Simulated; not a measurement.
Run report: CH7Si2 (charge +1), geometry relaxation

System: CH7Si2, charge +1.
Method: RKS PBE0-D4/def2-SVP.

It belongs to a series of runs on one base structure; here: end point B relaxed. Figures and captions count atoms from 1; the log counts them from 0 in places.

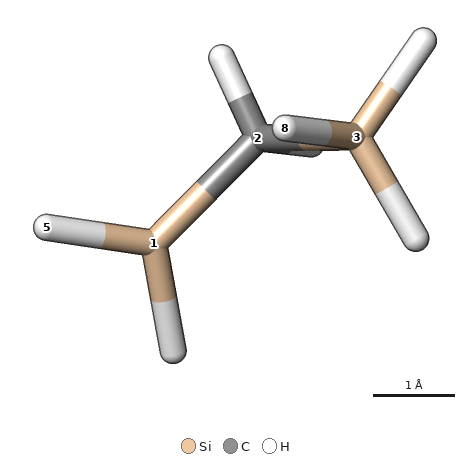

Fig. 1: The input geometry (stick view, seen at a tilt; atoms are numbered from 1 in the order of the input).

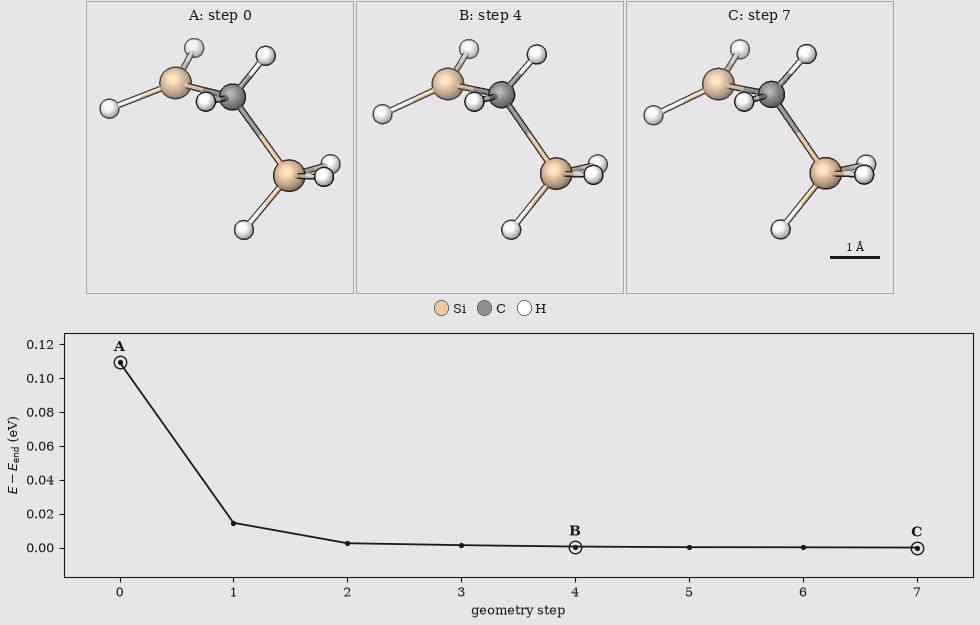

Fig. 2: Frames of the relaxation (ball-and-stick view, seen at a tilt) above the curves, on which the letters mark them (the first geometry is step 0 here and step 1 in the log).

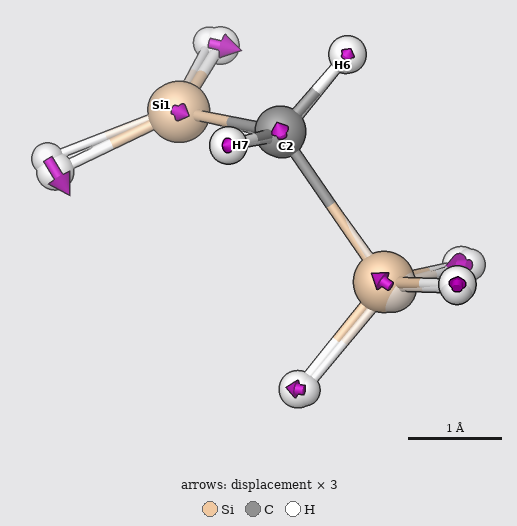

Fig. 3: Start (faint) and end (solid) with the displacements as pink arrows, magnified 3 times (ball-and-stick view, seen at a tilt). The two geometries are laid on each other by the best rigid fit. The largest move after the best rigid fit is that of H5, 0.16 Å. Largest moves by element: H 0.16 Å, Si 0.09 Å, C 0.07 Å. Distances before and after: Si1–C2 1.844 → 1.786 Å, Si3–H10 1.456 → 1.486 Å, Si1–H4 1.457 → 1.480 Å, C2–Si3 1.997 → 1.975 Å. Among the angles that change: Si1–C2–Si3 117.0° → 111.6°, H6–C2–H7 106.8° → 111.2°, H8–Si3–H10 114.6° → 111.5°. After 7 geometry steps the energy has fallen by 0.109 eV. The largest force component goes from 1.6 to 0.0058 eV/Å. (Atoms are counted from 1 in the order of the input.)

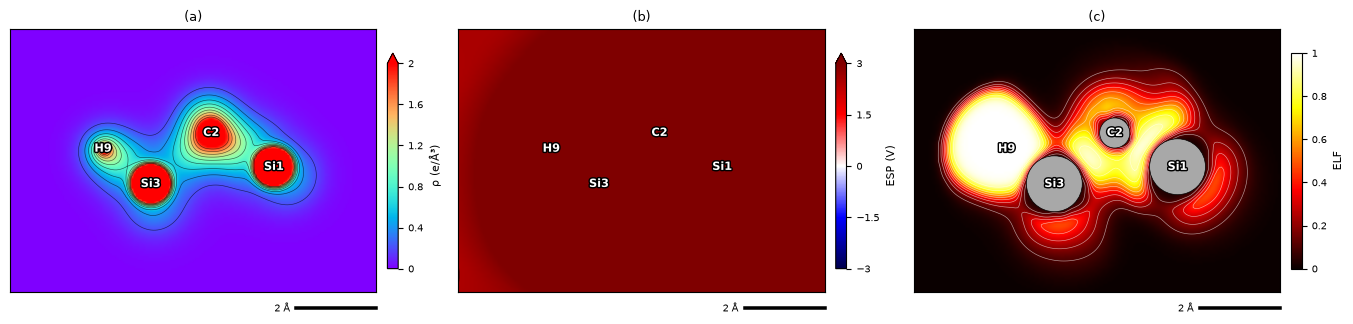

Fig. 4: (a) total electron density; (b) electrostatic potential; (c) electron localisation function on the plane of atoms C2, Si3 and H9. Grey discs, where drawn, cover atomic cores. The plane passes through Si, C and H nuclei. C–Si (1.97 Å): ρ is about 0.73 e/Å³ halfway; the ELF peaks at about 0.95 between the atoms, which marks a covalent bond. Si–H (1.48 Å): ρ is about 0.8 e/Å³ halfway; the ELF climbs to about 1 towards the hydrogen, as it does in any bond to H. The potential has no marked negative region in this plane.

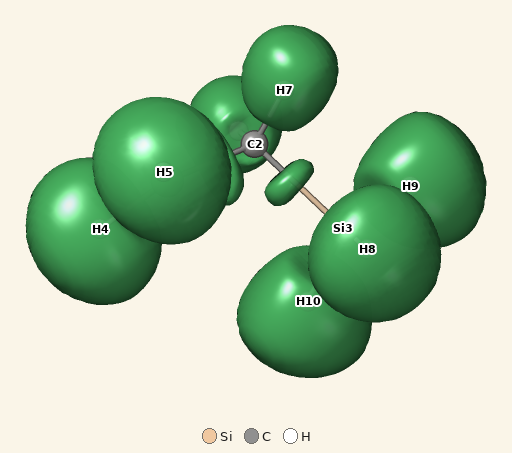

Fig. 5: Isosurface of the ELF at 0.85 (green), seen at a tilt. Only the valence region is drawn (cores and ρ < 0.01 e/Å³ removed). The ELF exceeds this value in two regions between bonded C–Si atoms (shared pairs) and seven regions around hydrogen nuclei.

These pictures come from the run below.

The input
```yaml
crystal:
  periodic: [false, false, false]
  atoms:
    - { symbol: Si, position_ang: [-1.41382, 0.61982, -0.86551] }
    - { symbol: C, position_ang: [0.35417, 0.14593, -0.64118] }
    - { symbol: Si, position_ang: [0.87567, -0.59637, 1.13743] }
    - { symbol: H, position_ang: [-2.43512, -0.32976, -1.28639] }
    - { symbol: H, position_ang: [-1.90934, 1.95845, -0.5728] }
    - { symbol: H, position_ang: [0.64609, -0.61305, -1.37215] }
    - { symbol: H, position_ang: [1.0053, 1.00937, -0.80382] }
    - { symbol: H, position_ang: [0.48609, 0.43544, 2.09309] }
    - { symbol: H, position_ang: [2.32366, -0.76164, 1.05185] }
    - { symbol: H, position_ang: [0.12991, -1.84206, 1.25204] }
total_charge: 1
basis:
  gaussian: { orbitals: def2-SVP }
hamiltonian:
  xc: pbe0
  dispersion: d4
relax:
  f_tol: 0.015
  max_steps: 40
output:
  orbitals: {}
```

Launch command:
```bash
dft run input.yaml --threads 1 --pin off --max-ram 2048MiB --backend cpu --events-out ev --progress --plain --runs-dir out
```

The program's output
```
The last accepted step is kept in [file] (removed where the run ends without a failure and the disk answers)
Engine: dft, x86_64-unknown-linux-gnu
Functional definition: PBE0
  parameter a = 0.25
  parameter kappa = 0.804
  parameter beta = 0.06672455060314922
  exchange = (1 - a)*pbe_x(kappa = kappa, mu = beta*pi^2/3) + a*exact_x
  correlation = pbe_c(beta = beta)
889 factors; integrals over basis functions are off by at most 6.6e-4 eV
mean field evaluation 1: about -16875.3626 eV, gradient 5.7e1 eV
mean field evaluation 2: about -16856.3775 eV, gradient 8.7e1 eV
mean field evaluation 4: about -16883.6984 eV, gradient 4.2e0 eV
mean field evaluation 8: about -16883.7539 eV, gradient 1.3e-2 eV
mean field -16883.75391467 eV, -620.4665121447 hartree, gradient 2.8e-5 eV, S^2 0.000000; 0 other end points of the search recorded, 0 dependent functions left out
the calculation of the forces begins
reference -16883.75394165 eV, -620.4665131361 hartree; 20, 20 occupied and 65, 65 virtual orbitals, 889 factors
relax step   1: F+E_penalty+E_count = -16883.89730769 eV  Δ(F+E_penalty+E_count) = +0.000e0 eV  max|allowed force component| = 1.567e0 eV/Å  Δτ_max = 0.0000 Å  (23 SCF iters, accepted)
these checks for a lower state are left out or cut short: starts, cluster_reference, orbital_swaps, neighbouring_geometries, increment
889 factors; integrals over basis functions are off by at most 6.9e-4 eV
mean field evaluation 16: about -16883.8445 eV, gradient 2.4e-2 eV
mean field -16883.84770416 eV, -620.4699588450 hartree, gradient 2.7e-5 eV, S^2 0.000000; 0 other end points of the search recorded, 0 dependent functions left out
the calculation of the forces begins
reference -16883.84773102 eV, -620.4699598319 hartree; 20, 20 occupied and 65, 65 virtual orbitals, 889 factors
relax step   2: F+E_penalty+E_count = -16883.99209464 eV  Δ(F+E_penalty+E_count) = -9.479e-2 eV  max|allowed force component| = 5.822e-1 eV/Å  Δτ_max = 0.0654 Å  (24 SCF iters, accepted)
these checks for a lower state are left out or cut short: starts, cluster_reference, orbital_swaps, neighbouring_geometries, increment
889 factors; integrals over basis functions are off by at most 7.0e-4 eV
mean field -16883.85896947 eV, -620.4703728374 hartree, gradient 2.5e-5 eV, S^2 0.000000; 0 other end points of the search recorded, 0 dependent functions left out
the calculation of the forces begins
reference -16883.85899630 eV, -620.4703738233 hartree; 20, 20 occupied and 65, 65 virtual orbitals, 889 factors
relax step   3: F+E_penalty+E_count = -16884.00415199 eV  Δ(F+E_penalty+E_count) = -1.206e-2 eV  max|allowed force component| = 1.218e-1 eV/Å  Δτ_max = 0.0411 Å  (23 SCF iters, accepted)
these checks for a lower state are left out or cut short: starts, cluster_reference, orbital_swaps, neighbouring_geometries, increment
889 factors; integrals over basis functions are off by at most 7.0e-4 eV
mean field -16883.85998009 eV, -620.4704099768 hartree, gradient 1.8e-5 eV, S^2 0.000000; 0 other end points of the search recorded, 0 dependent functions left out
the calculation of the forces begins
reference -16883.86000689 eV, -620.4704109620 hartree; 20, 20 occupied and 65, 65 virtual orbitals, 889 factors
relax step   4: F+E_penalty+E_count = -16884.00529214 eV  Δ(F+E_penalty+E_count) = -1.140e-3 eV  max|allowed force component| = 4.278e-2 eV/Å  Δτ_max = 0.0112 Å  (24 SCF iters, accepted)
these checks for a lower state are left out or cut short: starts, cluster_reference, orbital_swaps, neighbouring_geometries, increment
889 factors; integrals over basis functions are off by at most 7.0e-4 eV
mean field evaluation 32: about -16883.8606 eV, gradient 2.7e-2 eV
mean field -16883.86060475 eV, -620.4704329328 hartree, gradient 2.2e-5 eV, S^2 0.000000; 0 other end points of the search recorded, 0 dependent functions left out
the calculation of the forces begins
reference -16883.86063156 eV, -620.4704339179 hartree; 20, 20 occupied and 65, 65 virtual orbitals, 889 factors
relax step   5: F+E_penalty+E_count = -16884.00612457 eV  Δ(F+E_penalty+E_count) = -8.324e-4 eV  max|allowed force component| = 3.640e-2 eV/Å  Δτ_max = 0.0398 Å  (23 SCF iters, accepted)
these checks for a lower state are left out or cut short: starts, cluster_reference, orbital_swaps, neighbouring_geometries, increment
889 factors; integrals over basis functions are off by at most 7.0e-4 eV
mean field -16883.86073901 eV, -620.4704378669 hartree, gradient 2.1e-5 eV, S^2 0.000000; 0 other end points of the search recorded, 0 dependent functions left out
the calculation of the forces begins
reference -16883.86076579 eV, -620.4704388511 hartree; 20, 20 occupied and 65, 65 virtual orbitals, 889 factors
relax step   6: F+E_penalty+E_count = -16884.00648199 eV  Δ(F+E_penalty+E_count) = -3.574e-4 eV  max|allowed force component| = 3.630e-2 eV/Å  Δτ_max = 0.0275 Å  (23 SCF iters, accepted)
these checks for a lower state are left out or cut short: starts, cluster_reference, orbital_swaps, neighbouring_geometries, increment
889 factors; integrals over basis functions are off by at most 6.9e-4 eV
mean field -16883.86066282 eV, -620.4704350670 hartree, gradient 7.2e-6 eV, S^2 0.000000; 0 other end points of the search recorded, 0 dependent functions left out
the calculation of the forces begins
reference -16883.86068961 eV, -620.4704360512 hartree; 20, 20 occupied and 65, 65 virtual orbitals, 889 factors
relax step   7: F+E_penalty+E_count = -16884.00655055 eV  Δ(F+E_penalty+E_count) = -6.856e-5 eV  max|allowed force component| = 5.521e-2 eV/Å  Δτ_max = 0.0141 Å  (22 SCF iters, accepted)
these checks for a lower state are left out or cut short: starts, cluster_reference, orbital_swaps, neighbouring_geometries, increment
889 factors; integrals over basis functions are off by at most 6.9e-4 eV
mean field -16883.86086368 eV, -620.4704424483 hartree, gradient 2.0e-5 eV, S^2 0.000000; 0 other end points of the search recorded, 0 dependent functions left out
the calculation of the forces begins
reference -16883.86089047 eV, -620.4704434328 hartree; 20, 20 occupied and 65, 65 virtual orbitals, 889 factors
relax step   8: F+E_penalty+E_count = -16884.00671431 eV  Δ(F+E_penalty+E_count) = -1.638e-4 eV  max|allowed force component| = 5.786e-3 eV/Å  Δτ_max = 0.0099 Å  (21 SCF iters, accepted)
889 factors; integrals over basis functions are off by at most 6.9e-4 eV
mean field evaluation 64: about -16883.8609 eV, gradient 2.7e-3 eV
mean field -16883.86086368 eV, -620.4704424483 hartree, gradient 2.0e-5 eV, S^2 0.000000; 1 other end points of the search recorded, 0 dependent functions left out
the calculation of the forces begins
reference -16883.86089047 eV, -620.4704434328 hartree; 20, 20 occupied and 65, 65 virtual orbitals, 889 factors
Total energy: -16884.00674110 eV, -620.4758033445 hartree
Atom 0 at    -1.352400     0.586488    -0.839059 Å, force     0.003315    -0.001618     0.003315 eV/Å
Atom 1 at     0.378765     0.168355    -0.704031 Å, force     0.000301    -0.000439    -0.001944 eV/Å
Atom 2 at     0.817299    -0.551193     1.082074 Å, force     0.000994     0.000712     0.000941 eV/Å
Atom 3 at    -2.358266    -0.421214    -1.243586 Å, force    -0.000292    -0.000605    -0.001804 eV/Å
Atom 4 at    -1.854200     1.916874    -0.427890 Å, force    -0.000944     0.000945    -0.001011 eV/Å
Atom 5 at     0.669830    -0.630277    -1.407740 Å, force     0.000420    -0.002196    -0.000149 eV/Å
Atom 6 at     1.026420     1.054887    -0.815137 Å, force     0.002142     0.003569     0.000578 eV/Å
Atom 7 at     0.436798     0.487157     2.075733 Å, force     0.000107    -0.005103     0.001192 eV/Å
Atom 8 at     2.279599    -0.792644     1.014825 Å, force    -0.005786     0.002000    -0.005366 eV/Å
Atom 9 at     0.018765    -1.792305     1.257371 Å, force    -0.000256     0.002736     0.004248 eV/Å
Dipole moment:    -0.507330     0.277996    -0.483920 e Å
```

Trajectory as extended XYZ (Å, eV, eV/Å), 8 frames, from step=1 to step=8
```
10
Properties=species:S:1:pos:R:3:forces:R:3 step=1 energy=-16883.89731
Si   -1.4138    0.6198   -0.8655    1.5669  -0.4010   0.1707
C     0.3542    0.1459   -0.6412   -1.0247   0.1860   0.1304
Si    0.8757   -0.5964    1.1374   -0.2387   0.4610  -0.8110
H    -2.4351   -0.3298   -1.2864   -0.2676  -0.4050  -0.1326
H    -1.9093    1.9585   -0.5728   -0.0666   0.4646   0.1496
H     0.6461   -0.6130   -1.3721   -0.0806  -0.4461  -0.1995
H     1.0053    1.0094   -0.8038    0.1060   0.4522   0.1192
H     0.4861    0.4354    2.0931   -0.1742   0.2633   0.4605
H     2.3237   -0.7616    1.0518    0.4518  -0.0890  -0.0704
H     0.1299   -1.8421    1.2520   -0.2723  -0.4860   0.1832
10
Properties=species:S:1:pos:R:3:forces:R:3 step=2 energy=-16883.99210
Si   -1.3795    0.6100   -0.8603    0.5822  -0.1499   0.0697
C     0.3624    0.1550   -0.6701   -0.5322   0.1315  -0.0189
Si    0.8403   -0.5712    1.1104    0.0144   0.0952  -0.2217
H    -2.3949   -0.3785   -1.2696   -0.0678  -0.0815  -0.0206
H    -1.8600    1.9653   -0.5310   -0.0302   0.0906   0.0432
H     0.6346   -0.6316   -1.3938    0.0168  -0.0949   0.0333
H     1.0032    1.0409   -0.8136    0.0427   0.0461   0.0678
H     0.4512    0.4289    2.1302   -0.0520   0.0967   0.0478
H     2.3029   -0.7523    1.0078    0.1204  -0.0236   0.0069
H     0.1023   -1.8403    1.2827   -0.0942  -0.1101  -0.0075
10
Properties=species:S:1:pos:R:3:forces:R:3 step=3 energy=-16884.00415
Si   -1.3634    0.6031   -0.8512    0.0130  -0.0150   0.0399
C     0.3597    0.1588   -0.6749   -0.0315   0.0334  -0.1218
Si    0.8355   -0.5629    1.0922   -0.0242  -0.0114   0.0588
H    -2.3800   -0.3965   -1.2535    0.0112   0.0174   0.0041
H    -1.8460    1.9594   -0.5015    0.0006  -0.0243  -0.0029
H     0.6369   -0.6460   -1.3799    0.0173   0.0413   0.0159
H     1.0081    1.0446   -0.8007    0.0033  -0.0404  -0.0064
H     0.4300    0.4509    2.1027    0.0196  -0.0194  -0.0059
H     2.3050   -0.7539    1.0032   -0.0263  -0.0010   0.0137
H     0.0769   -1.8314    1.2561    0.0171   0.0195   0.0046
10
Properties=species:S:1:pos:R:3:forces:R:3 step=4 energy=-16884.00529
Si   -1.3608    0.5993   -0.8442   -0.0278   0.0154  -0.0255
C     0.3627    0.1606   -0.6841    0.0175   0.0078  -0.0428
Si    0.8301   -0.5603    1.0901    0.0025  -0.0166   0.0335
H    -2.3770   -0.3988   -1.2485    0.0047   0.0012   0.0159
H    -1.8450    1.9535   -0.4922   -0.0012  -0.0151   0.0171
H     0.6422   -0.6425   -1.3892    0.0100   0.0153   0.0160
H     1.0120    1.0452   -0.8081    0.0027  -0.0194   0.0015
H     0.4292    0.4527    2.1022   -0.0006  -0.0005  -0.0124
H     2.2986   -0.7564    1.0100   -0.0079  -0.0007   0.0001
H     0.0707   -1.8272    1.2565    0.0002   0.0126  -0.0034
10
Properties=species:S:1:pos:R:3:forces:R:3 step=5 energy=-16884.00612
Si   -1.3585    0.5949   -0.8430    0.0364  -0.0125   0.0012
C     0.3691    0.1627   -0.6935   -0.0034   0.0101   0.0021
Si    0.8261   -0.5574    1.0895   -0.0223   0.0256  -0.0356
H    -2.3693   -0.4056   -1.2532   -0.0045   0.0017   0.0061
H    -1.8485    1.9367   -0.4562   -0.0085   0.0006   0.0058
H     0.6516   -0.6406   -1.3958    0.0116   0.0107  -0.0027
H     1.0191    1.0480   -0.8124   -0.0092  -0.0309   0.0031
H     0.4296    0.4721    2.0861    0.0050  -0.0138   0.0093
H     2.2922   -0.7705    1.0138   -0.0041   0.0011   0.0013
H     0.0511   -1.8142    1.2574   -0.0011   0.0073   0.0095
10
Properties=species:S:1:pos:R:3:forces:R:3 step=6 energy=-16884.00648
Si   -1.3521    0.5913   -0.8442   -0.0233  -0.0048   0.0363
C     0.3756    0.1647   -0.7053    0.0277   0.0061   0.0254
Si    0.8175   -0.5520    1.0843   -0.0048   0.0023  -0.0222
H    -2.3640   -0.4127   -1.2421   -0.0003  -0.0029  -0.0125
H    -1.8489    1.9233   -0.4323    0.0029   0.0063  -0.0092
H     0.6638   -0.6372   -1.4062    0.0078  -0.0056  -0.0028
H     1.0274    1.0485   -0.8179   -0.0025  -0.0071  -0.0017
H     0.4274    0.4777    2.0826   -0.0061   0.0082  -0.0052
H     2.2821   -0.7754    1.0160    0.0045  -0.0012  -0.0060
H     0.0339   -1.8023    1.2576   -0.0059  -0.0012  -0.0021
10
Properties=species:S:1:pos:R:3:forces:R:3 step=7 energy=-16884.00655
Si   -1.3537    0.5872   -0.8375    0.0552  -0.0089  -0.0156
C     0.3780    0.1669   -0.7043   -0.0064   0.0163  -0.0244
Si    0.8152   -0.5503    1.0806    0.0088  -0.0115   0.0221
H    -2.3590   -0.4203   -1.2423   -0.0133  -0.0024   0.0022
H    -1.8493    1.9199   -0.4280   -0.0126   0.0044   0.0047
H     0.6720   -0.6337   -1.4051   -0.0176   0.0095   0.0027
H     1.0285    1.0521   -0.8146   -0.0175  -0.0062   0.0008
H     0.4307    0.4834    2.0769    0.0010   0.0067   0.0032
H     2.2779   -0.7846    1.0092    0.0059  -0.0028   0.0055
H     0.0223   -1.7943    1.2578   -0.0034  -0.0049  -0.0012
10
Properties=species:S:1:pos:R:3:forces:R:3 step=8 energy=-16884.00671
Si   -1.3524    0.5865   -0.8391    0.0033  -0.0016   0.0033
C     0.3788    0.1684   -0.7040    0.0003  -0.0004  -0.0019
Si    0.8173   -0.5512    1.0821    0.0010   0.0007   0.0009
H    -2.3583   -0.4212   -1.2436   -0.0003  -0.0006  -0.0018
H    -1.8542    1.9169   -0.4279   -0.0009   0.0009  -0.0010
H     0.6698   -0.6303   -1.4077    0.0004  -0.0022  -0.0001
H     1.0264    1.0549   -0.8151    0.0021   0.0036   0.0006
H     0.4368    0.4872    2.0757    0.0001  -0.0051   0.0012
H     2.2796   -0.7926    1.0148   -0.0058   0.0020  -0.0054
H     0.0188   -1.7923    1.2574   -0.0003   0.0027   0.0042
```

Results in brief

- outcome: converged
- total energy: −16884.0067 eV
- mean-field energy: −16883.8609 eV
- largest force (length of the vector) at the end: 0.008 eV/Å
- hardware: 1 thread of Intel Xeon (Sapphire Rapids), 10 GiB of memory available, shared host
- wall time: 18 s
- peak memory: 0.18 GiB
